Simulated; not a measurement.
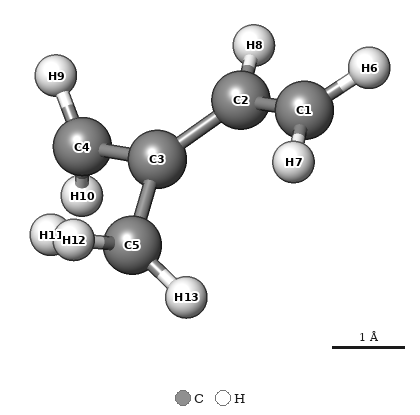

The input geometry (ball-and-stick view, seen at a tilt; atoms are numbered from 1 in the order of the input). Bond lengths as drawn: C–C 1.35 to 1.45 Å and C–H 1.09 to 1.10 Å.

C₅H₈: molecular dynamics (part 1 of 3)

- system: C₅H₈
- method: RKS BLYP/def2-mTZVP

It belongs to a series of runs on one base structure; here: dynamics from the highest image of the converged band. Figures and captions count atoms from 1; the log counts them from 0 in places.

The input
```yaml
crystal:
  periodic: [false, false, false]
  atoms:
    - { symbol: C, position_ang: [-2.14025, 0.043857, -0.327541] }
    - { symbol: C, position_ang: [-1.084779, 0.433687, 0.423277] }
    - { symbol: C, position_ang: [0.294359, 0.084855, 0.146652] }
    - { symbol: C, position_ang: [1.467042, 0.572653, 0.817771] }
    - { symbol: C, position_ang: [0.795187, -0.852864, -0.821761] }
    - { symbol: H, position_ang: [-3.164324, 0.263039, -0.028154] }
    - { symbol: H, position_ang: [-2.006292, -0.516067, -1.253181] }
    - { symbol: H, position_ang: [-1.27151, 1.02421, 1.324459] }
    - { symbol: H, position_ang: [1.554156, 1.613818, 1.163861] }
    - { symbol: H, position_ang: [1.961835, -0.122849, 1.499894] }
    - { symbol: H, position_ang: [2.061663, -0.361736, -0.177424] }
    - { symbol: H, position_ang: [1.287558, -0.428101, -1.69949] }
    - { symbol: H, position_ang: [0.265856, -1.789199, -1.053662] }
basis:
  gaussian: { orbitals: def2-mTZVP }
hamiltonian:
  xc: blyp
md:
  timestep: 0.5
  n_steps: 200
  ensemble: nve
  temperature: 100.0
  initial_velocities: maxwell_boltzmann
  seed: 12164
```

Run on 2 threads of Intel Xeon (Granite Rapids), 16 GiB of memory available, shared host.

Launch command:
```bash
dft run input.yaml --threads 2 --pin off --max-ram 3072MiB --backend cpu --events-out ev --progress --plain --runs-dir out
```

The program's output
```
Engine: dft, x86_64-unknown-linux-gnu
Functional definition: BLYP
  parameter beta = 0.0042
  parameter a = 0.04918
  parameter b = 0.132
  parameter c = 0.2533
  parameter d = 0.349
  exchange = b88_x(beta = beta)
  correlation = lyp_c(a = a, b = b, c = c, d = d)
1272 factors; their error is unknown
mean field evaluation 1: about -5293.0620 eV, gradient 8.2e1 eV
mean field evaluation 2: about -5264.5343 eV, gradient 1.3e2 eV
mean field evaluation 4: about -5308.8952 eV, gradient 2.1e1 eV
mean field evaluation 8: about -5309.9618 eV, gradient 1.9e-1 eV
mean field evaluation 16: about -5309.8925 eV, gradient 1.2e-3 eV
mean field -5309.89246124 eV, -195.1349487761 hartree, gradient 4.4e-5 eV, S^2 0.000000; 0 other end points of the search recorded, 0 dependent functions left out
the calculation of the forces begins
reference -5309.89285978 eV, -195.1349634223 hartree; 19, 19 occupied and 100, 100 virtual orbitals, 1272 factors
md step     0: t =     0.00 fs  T =   100.0 K  F+E_penalty+E_count = -5309.89246124 eV  E_kin = 0.142186 eV  conserved = -5309.75027524 eV  (32 SCF iters)
these checks for a lower state are left out or cut short: starts, cluster_reference, orbital_swaps, neighbouring_geometries, increment
1272 factors; their error is unknown
mean field -5309.89073447 eV, -195.1348853186 hartree, gradient 1.9e-5 eV, S^2 0.000000; 0 other end points of the search recorded, 0 dependent functions left out
the calculation of the forces begins
reference -5309.89113285 eV, -195.1348999588 hartree; 19, 19 occupied and 100, 100 virtual orbitals, 1272 factors
md step     1: t =     0.50 fs  T =    98.8 K  F+E_penalty+E_count = -5309.89073447 eV  E_kin = 0.140495 eV  conserved = -5309.75023974 eV  (33 SCF iters)
[... from here on the SCF iterations and repeated set-up lines of each step are left out, up to the last step ...]
md step     2: t =     1.00 fs  T =    95.5 K  F+E_penalty+E_count = -5309.88589400 eV  E_kin = 0.135748 eV  conserved = -5309.75014627 eV  (34 SCF iters)
md step     3: t =     1.50 fs  T =    91.0 K  F+E_penalty+E_count = -5309.87940971 eV  E_kin = 0.129391 eV  conserved = -5309.75001906 eV  (34 SCF iters)
md step     4: t =     2.00 fs  T =    86.8 K  F+E_penalty+E_count = -5309.87329294 eV  E_kin = 0.123406 eV  conserved = -5309.74988697 eV  (34 SCF iters)
md step     5: t =     2.50 fs  T =    84.3 K  F+E_penalty+E_count = -5309.86964379 eV  E_kin = 0.119869 eV  conserved = -5309.74977460 eV  (34 SCF iters)
md step     6: t =     3.00 fs  T =    84.8 K  F+E_penalty+E_count = -5309.87026407 eV  E_kin = 0.120569 eV  conserved = -5309.74969517 eV  (34 SCF iters)
md step     7: t =     3.50 fs  T =    89.2 K  F+E_penalty+E_count = -5309.87644958 eV  E_kin = 0.126803 eV  conserved = -5309.74964661 eV  (34 SCF iters)
md step     8: t =     4.00 fs  T =    98.1 K  F+E_penalty+E_count = -5309.88902596 eV  E_kin = 0.139414 eV  conserved = -5309.74961148 eV  (34 SCF iters)
md step     9: t =     4.50 fs  T =   111.9 K  F+E_penalty+E_count = -5309.90862937 eV  E_kin = 0.159068 eV  conserved = -5309.74956115 eV  (34 SCF iters)
md step    10: t =     5.00 fs  T =   131.3 K  F+E_penalty+E_count = -5309.93616839 eV  E_kin = 0.186706 eV  conserved = -5309.74946254 eV  (33 SCF iters)
md step    11: t =     5.50 fs  T =   157.6 K  F+E_penalty+E_count = -5309.97335311 eV  E_kin = 0.224064 eV  conserved = -5309.74928945 eV  (34 SCF iters)
md step    12: t =     6.00 fs  T =   192.8 K  F+E_penalty+E_count = -5310.02312807 eV  E_kin = 0.274095 eV  conserved = -5309.74903350 eV  (34 SCF iters)
md step    13: t =     6.50 fs  T =   239.9 K  F+E_penalty+E_count = -5310.08982763 eV  E_kin = 0.341110 eV  conserved = -5309.74871771 eV  (34 SCF iters)
md step    14: t =     7.00 fs  T =   302.7 K  F+E_penalty+E_count = -5310.17885948 eV  E_kin = 0.430452 eV  conserved = -5309.74840741 eV  (34 SCF iters)
md step    15: t =     7.50 fs  T =   385.1 K  F+E_penalty+E_count = -5310.29575875 eV  E_kin = 0.547543 eV  conserved = -5309.74821547 eV  (34 SCF iters)
md step    16: t =     8.00 fs  T =   489.7 K  F+E_penalty+E_count = -5310.44454801 eV  E_kin = 0.696253 eV  conserved = -5309.74829529 eV  (33 SCF iters)
md step    17: t =     8.50 fs  T =   616.6 K  F+E_penalty+E_count = -5310.62552177 eV  E_kin = 0.876710 eV  conserved = -5309.74881168 eV  (33 SCF iters)
md step    18: t =     9.00 fs  T =   761.7 K  F+E_penalty+E_count = -5310.83289457 eV  E_kin = 1.083018 eV  conserved = -5309.74987634 eV  (33 SCF iters)
md step    19: t =     9.50 fs  T =   915.6 K  F+E_penalty+E_count = -5311.05325962 eV  E_kin = 1.301821 eV  conserved = -5309.75143833 eV  (54 SCF iters)
md step    20: t =    10.00 fs  T =  1064.3 K  F+E_penalty+E_count = -5311.26642281 eV  E_kin = 1.513272 eV  conserved = -5309.75315098 eV  (32 SCF iters)
md step    21: t =    10.50 fs  T =  1192.8 K  F+E_penalty+E_count = -5311.45040105 eV  E_kin = 1.696065 eV  conserved = -5309.75433562 eV  (33 SCF iters)
md step    22: t =    11.00 fs  T =  1291.7 K  F+E_penalty+E_count = -5311.59082455 eV  E_kin = 1.836546 eV  conserved = -5309.75427841 eV  (33 SCF iters)
md step    23: t =    11.50 fs  T =  1362.5 K  F+E_penalty+E_count = -5311.69026307 eV  E_kin = 1.937298 eV  conserved = -5309.75296513 eV  (33 SCF iters)
md step    24: t =    12.00 fs  T =  1417.9 K  F+E_penalty+E_count = -5311.76764522 eV  E_kin = 2.016073 eV  conserved = -5309.75157224 eV  (33 SCF iters)
md step    25: t =    12.50 fs  T =  1470.5 K  F+E_penalty+E_count = -5311.84232858 eV  E_kin = 2.090807 eV  conserved = -5309.75152158 eV  (33 SCF iters)
md step    26: t =    13.00 fs  T =  1521.1 K  F+E_penalty+E_count = -5311.91566904 eV  E_kin = 2.162843 eV  conserved = -5309.75282571 eV  (32 SCF iters)
md step    27: t =    13.50 fs  T =  1558.9 K  F+E_penalty+E_count = -5311.97075535 eV  E_kin = 2.216584 eV  conserved = -5309.75417108 eV  (32 SCF iters)
md step    28: t =    14.00 fs  T =  1571.9 K  F+E_penalty+E_count = -5311.98951913 eV  E_kin = 2.235007 eV  conserved = -5309.75451191 eV  (32 SCF iters)
md step    29: t =    14.50 fs  T =  1556.6 K  F+E_penalty+E_count = -5311.96718297 eV  E_kin = 2.213338 eV  conserved = -5309.75384539 eV  (32 SCF iters)
md step    30: t =    15.00 fs  T =  1519.4 K  F+E_penalty+E_count = -5311.91310715 eV  E_kin = 2.160371 eV  conserved = -5309.75273641 eV  (32 SCF iters)
md step    31: t =    15.50 fs  T =  1471.1 K  F+E_penalty+E_count = -5311.84341169 eV  E_kin = 2.091730 eV  conserved = -5309.75168144 eV  (32 SCF iters)
md step    32: t =    16.00 fs  T =  1422.8 K  F+E_penalty+E_count = -5311.77391303 eV  E_kin = 2.023013 eV  conserved = -5309.75090031 eV  (33 SCF iters)
md step    33: t =    16.50 fs  T =  1382.9 K  F+E_penalty+E_count = -5311.71668913 eV  E_kin = 1.966278 eV  conserved = -5309.75041146 eV  (32 SCF iters)
md step    34: t =    17.00 fs  T =  1357.0 K  F+E_penalty+E_count = -5311.67956640 eV  E_kin = 1.929419 eV  conserved = -5309.75014719 eV  (32 SCF iters)
md step    35: t =    17.50 fs  T =  1348.2 K  F+E_penalty+E_count = -5311.66693776 eV  E_kin = 1.916902 eV  conserved = -5309.75003557 eV  (33 SCF iters)
md step    36: t =    18.00 fs  T =  1357.9 K  F+E_penalty+E_count = -5311.68073074 eV  E_kin = 1.930692 eV  conserved = -5309.75003858 eV  (32 SCF iters)
md step    37: t =    18.50 fs  T =  1386.0 K  F+E_penalty+E_count = -5311.72093211 eV  E_kin = 1.970768 eV  conserved = -5309.75016430 eV  (32 SCF iters)
md step    38: t =    19.00 fs  T =  1431.2 K  F+E_penalty+E_count = -5311.78546431 eV  E_kin = 2.034997 eV  conserved = -5309.75046733 eV  (32 SCF iters)
md step    39: t =    19.50 fs  T =  1489.9 K  F+E_penalty+E_count = -5311.86941614 eV  E_kin = 2.118376 eV  conserved = -5309.75104009 eV  (32 SCF iters)
md step    40: t =    20.00 fs  T =  1555.6 K  F+E_penalty+E_count = -5311.96378132 eV  E_kin = 2.211789 eV  conserved = -5309.75199242 eV  (33 SCF iters)
md step    41: t =    20.50 fs  T =  1618.1 K  F+E_penalty+E_count = -5312.05407132 eV  E_kin = 2.300673 eV  conserved = -5309.75339804 eV  (32 SCF iters)
md step    42: t =    21.00 fs  T =  1663.0 K  F+E_penalty+E_count = -5312.11970756 eV  E_kin = 2.364545 eV  conserved = -5309.75516241 eV  (32 SCF iters)
md step    43: t =    21.50 fs  T =  1673.5 K  F+E_penalty+E_count = -5312.13622376 eV  E_kin = 2.379434 eV  conserved = -5309.75679018 eV  (32 SCF iters)
md step    44: t =    22.00 fs  T =  1636.1 K  F+E_penalty+E_count = -5312.08350020 eV  E_kin = 2.326293 eV  conserved = -5309.75720755 eV  (32 SCF iters)
md step    45: t =    22.50 fs  T =  1551.9 K  F+E_penalty+E_count = -5311.96171521 eV  E_kin = 2.206532 eV  conserved = -5309.75518288 eV  (32 SCF iters)
md step    46: t =    23.00 fs  T =  1446.3 K  F+E_penalty+E_count = -5311.80733608 eV  E_kin = 2.056426 eV  conserved = -5309.75091038 eV  (32 SCF iters)
md step    47: t =    23.50 fs  T =  1363.9 K  F+E_penalty+E_count = -5311.68667223 eV  E_kin = 1.939324 eV  conserved = -5309.74734810 eV  (32 SCF iters)
md step    48: t =    24.00 fs  T =  1339.3 K  F+E_penalty+E_count = -5311.65213762 eV  E_kin = 1.904265 eV  conserved = -5309.74787297 eV  (32 SCF iters)
md step    49: t =    24.50 fs  T =  1367.3 K  F+E_penalty+E_count = -5311.69598392 eV  E_kin = 1.944070 eV  conserved = -5309.75191343 eV  (32 SCF iters)
md step    50: t =    25.00 fs  T =  1408.2 K  F+E_penalty+E_count = -5311.75806307 eV  E_kin = 2.002308 eV  conserved = -5309.75575534 eV  (32 SCF iters)
md step    51: t =    25.50 fs  T =  1420.9 K  F+E_penalty+E_count = -5311.77737319 eV  E_kin = 2.020309 eV  conserved = -5309.75706419 eV  (32 SCF iters)
md step    52: t =    26.00 fs  T =  1386.7 K  F+E_penalty+E_count = -5311.72783107 eV  E_kin = 1.971684 eV  conserved = -5309.75614706 eV  (32 SCF iters)
md step    53: t =    26.50 fs  T =  1310.3 K  F+E_penalty+E_count = -5311.61729523 eV  E_kin = 1.863035 eV  conserved = -5309.75426017 eV  (53 SCF iters)
md step    54: t =    27.00 fs  T =  1208.4 K  F+E_penalty+E_count = -5311.47054784 eV  E_kin = 1.718230 eV  conserved = -5309.75231793 eV  (32 SCF iters)
md step    55: t =    27.50 fs  T =  1100.4 K  F+E_penalty+E_count = -5311.31531385 eV  E_kin = 1.564598 eV  conserved = -5309.75071539 eV  (33 SCF iters)
md step    56: t =    28.00 fs  T =  1002.8 K  F+E_penalty+E_count = -5311.17541703 eV  E_kin = 1.425854 eV  conserved = -5309.74956288 eV  (33 SCF iters)
md step    57: t =    28.50 fs  T =   928.0 K  F+E_penalty+E_count = -5311.06835226 eV  E_kin = 1.319475 eV  conserved = -5309.74887749 eV  (33 SCF iters)
md step    58: t =    29.00 fs  T =   883.3 K  F+E_penalty+E_count = -5311.00458181 eV  E_kin = 1.255937 eV  conserved = -5309.74864472 eV  (33 SCF iters)
md step    59: t =    29.50 fs  T =   871.2 K  F+E_penalty+E_count = -5310.98756354 eV  E_kin = 1.238750 eV  conserved = -5309.74881372 eV  (33 SCF iters)
md step    60: t =    30.00 fs  T =   889.8 K  F+E_penalty+E_count = -5311.01446433 eV  E_kin = 1.265164 eV  conserved = -5309.74930083 eV  (33 SCF iters)
md step    61: t =    30.50 fs  T =   933.6 K  F+E_penalty+E_count = -5311.07743962 eV  E_kin = 1.327415 eV  conserved = -5309.75002459 eV  (33 SCF iters)
md step    62: t =    31.00 fs  T =   994.5 K  F+E_penalty+E_count = -5311.16494558 eV  E_kin = 1.413998 eV  conserved = -5309.75094708 eV  (33 SCF iters)
md step    63: t =    31.50 fs  T =  1062.3 K  F+E_penalty+E_count = -5311.26248540 eV  E_kin = 1.510402 eV  conserved = -5309.75208298 eV  (33 SCF iters)
md step    64: t =    32.00 fs  T =  1124.8 K  F+E_penalty+E_count = -5311.35269754 eV  E_kin = 1.599253 eV  conserved = -5309.75344406 eV  (34 SCF iters)
md step    65: t =    32.50 fs  T =  1168.0 K  F+E_penalty+E_count = -5311.41564202 eV  E_kin = 1.660736 eV  conserved = -5309.75490570 eV  (33 SCF iters)
md step    66: t =    33.00 fs  T =  1178.2 K  F+E_penalty+E_count = -5311.43125600 eV  E_kin = 1.675238 eV  conserved = -5309.75601784 eV  (33 SCF iters)
md step    67: t =    33.50 fs  T =  1146.8 K  F+E_penalty+E_count = -5311.38650623 eV  E_kin = 1.630566 eV  conserved = -5309.75594017 eV  (34 SCF iters)
md step    68: t =    34.00 fs  T =  1078.5 K  F+E_penalty+E_count = -5311.28744172 eV  E_kin = 1.533517 eV  conserved = -5309.75392454 eV  (34 SCF iters)
md step    69: t =    34.50 fs  T =   997.1 K  F+E_penalty+E_count = -5311.16826507 eV  E_kin = 1.417733 eV  conserved = -5309.75053198 eV  (34 SCF iters)
md step    70: t =    35.00 fs  T =   937.3 K  F+E_penalty+E_count = -5311.08085540 eV  E_kin = 1.332677 eV  conserved = -5309.74817818 eV  (33 SCF iters)
md step    71: t =    35.50 fs  T =   921.9 K  F+E_penalty+E_count = -5311.05985175 eV  E_kin = 1.310865 eV  conserved = -5309.74898692 eV  (33 SCF iters)
md step    72: t =    36.00 fs  T =   943.5 K  F+E_penalty+E_count = -5311.09357203 eV  E_kin = 1.341478 eV  conserved = -5309.75209400 eV  (34 SCF iters)
md step    73: t =    36.50 fs  T =   971.1 K  F+E_penalty+E_count = -5311.13560502 eV  E_kin = 1.380813 eV  conserved = -5309.75479203 eV  (34 SCF iters)
md step    74: t =    37.00 fs  T =   975.5 K  F+E_penalty+E_count = -5311.14260944 eV  E_kin = 1.387046 eV  conserved = -5309.75556296 eV  (33 SCF iters)
md step    75: t =    37.50 fs  T =   944.7 K  F+E_penalty+E_count = -5311.09792533 eV  E_kin = 1.343213 eV  conserved = -5309.75471232 eV  (33 SCF iters)
md step    76: t =    38.00 fs  T =   883.7 K  F+E_penalty+E_count = -5311.00964726 eV  E_kin = 1.256479 eV  conserved = -5309.75316873 eV  (34 SCF iters)
md step    77: t =    38.50 fs  T =   806.3 K  F+E_penalty+E_count = -5310.89806976 eV  E_kin = 1.146467 eV  conserved = -5309.75160282 eV  (33 SCF iters)
md step    78: t =    39.00 fs  T =   728.1 K  F+E_penalty+E_count = -5310.78552805 eV  E_kin = 1.035231 eV  conserved = -5309.75029736 eV  (33 SCF iters)
md step    79: t =    39.50 fs  T =   662.7 K  F+E_penalty+E_count = -5310.69151572 eV  E_kin = 0.942198 eV  conserved = -5309.74931795 eV  (34 SCF iters)
md step    80: t =    40.00 fs  T =   620.6 K  F+E_penalty+E_count = -5310.63110053 eV  E_kin = 0.882434 eV  conserved = -5309.74866691 eV  (33 SCF iters)
md step    81: t =    40.50 fs  T =   609.2 K  F+E_penalty+E_count = -5310.61449018 eV  E_kin = 0.866145 eV  conserved = -5309.74834524 eV  (33 SCF iters)
md step    82: t =    41.00 fs  T =   631.9 K  F+E_penalty+E_count = -5310.64681336 eV  E_kin = 0.898465 eV  conserved = -5309.74834837 eV  (33 SCF iters)
md step    83: t =    41.50 fs  T =   688.9 K  F+E_penalty+E_count = -5310.72811386 eV  E_kin = 0.979465 eV  conserved = -5309.74864899 eV  (34 SCF iters)
md step    84: t =    42.00 fs  T =   776.8 K  F+E_penalty+E_count = -5310.85377052 eV  E_kin = 1.104571 eV  conserved = -5309.74919987 eV  (33 SCF iters)
md step    85: t =    42.50 fs  T =   889.9 K  F+E_penalty+E_count = -5311.01526862 eV  E_kin = 1.265306 eV  conserved = -5309.74996214 eV  (53 SCF iters)
md step    86: t =    43.00 fs  T =  1019.8 K  F+E_penalty+E_count = -5311.20089532 eV  E_kin = 1.449960 eV  conserved = -5309.75093574 eV  (32 SCF iters)
md step    87: t =    43.50 fs  T =  1156.1 K  F+E_penalty+E_count = -5311.39591369 eV  E_kin = 1.643752 eV  conserved = -5309.75216173 eV  (32 SCF iters)
md step    88: t =    44.00 fs  T =  1286.0 K  F+E_penalty+E_count = -5311.58221838 eV  E_kin = 1.828553 eV  conserved = -5309.75366511 eV  (32 SCF iters)
md step    89: t =    44.50 fs  T =  1394.7 K  F+E_penalty+E_count = -5311.73836487 eV  E_kin = 1.983048 eV  conserved = -5309.75531671 eV  (32 SCF iters)
md step    90: t =    45.00 fs  T =  1466.7 K  F+E_penalty+E_count = -5311.84202593 eV  E_kin = 2.085393 eV  conserved = -5309.75663284 eV  (32 SCF iters)
md step    91: t =    45.50 fs  T =  1491.6 K  F+E_penalty+E_count = -5311.87754370 eV  E_kin = 2.120829 eV  conserved = -5309.75671442 eV  (32 SCF iters)
md step    92: t =    46.00 fs  T =  1472.7 K  F+E_penalty+E_count = -5311.84872724 eV  E_kin = 2.093959 eV  conserved = -5309.75476823 eV  (32 SCF iters)
md step    93: t =    46.50 fs  T =  1432.7 K  F+E_penalty+E_count = -5311.78853305 eV  E_kin = 2.037161 eV  conserved = -5309.75137234 eV  (31 SCF iters)
md step    94: t =    47.00 fs  T =  1406.3 K  F+E_penalty+E_count = -5311.74850990 eV  E_kin = 1.999504 eV  conserved = -5309.74900612 eV  (32 SCF iters)
md step    95: t =    47.50 fs  T =  1416.1 K  F+E_penalty+E_count = -5311.76334314 eV  E_kin = 2.013510 eV  conserved = -5309.74983297 eV  (32 SCF iters)
md step    96: t =    48.00 fs  T =  1454.7 K  F+E_penalty+E_count = -5311.82144764 eV  E_kin = 2.068442 eV  conserved = -5309.75300525 eV  (32 SCF iters)
md step    97: t =    48.50 fs  T =  1491.3 K  F+E_penalty+E_count = -5311.87626382 eV  E_kin = 2.120425 eV  conserved = -5309.75583924 eV  (32 SCF iters)
md step    98: t =    49.00 fs  T =  1495.7 K  F+E_penalty+E_count = -5311.88350949 eV  E_kin = 2.126700 eV  conserved = -5309.75680915 eV  (32 SCF iters)
md step    99: t =    49.50 fs  T =  1454.8 K  F+E_penalty+E_count = -5311.82466738 eV  E_kin = 2.068508 eV  conserved = -5309.75615971 eV  (32 SCF iters)
md step   100: t =    50.00 fs  T =  1372.2 K  F+E_penalty+E_count = -5311.70578391 eV  E_kin = 1.951044 eV  conserved = -5309.75473943 eV  (32 SCF iters)
md step   101: t =    50.50 fs  T =  1261.0 K  F+E_penalty+E_count = -5311.54605908 eV  E_kin = 1.792905 eV  conserved = -5309.75315406 eV  (32 SCF iters)
md step   102: t =    51.00 fs  T =  1137.3 K  F+E_penalty+E_count = -5311.36870630 eV  E_kin = 1.617055 eV  conserved = -5309.75165102 eV  (32 SCF iters)
md step   103: t =    51.50 fs  T =  1017.2 K  F+E_penalty+E_count = -5311.19664659 eV  E_kin = 1.446338 eV  conserved = -5309.75030893 eV  (32 SCF iters)
md step   104: t =    52.00 fs  T =   915.4 K  F+E_penalty+E_count = -5311.05073058 eV  E_kin = 1.301519 eV  conserved = -5309.74921155 eV  (32 SCF iters)
md step   105: t =    52.50 fs  T =   843.7 K  F+E_penalty+E_count = -5310.94805947 eV  E_kin = 1.199564 eV  conserved = -5309.74849596 eV  (32 SCF iters)
```

Run time: the BLYP/def2-mTZVP dynamics run behind this (13 atoms in its input) needed 3.8 min (wall time) on 2 threads of Intel Xeon 6975P-C (Granite Rapids). The machine was shared, and the program was a development build.
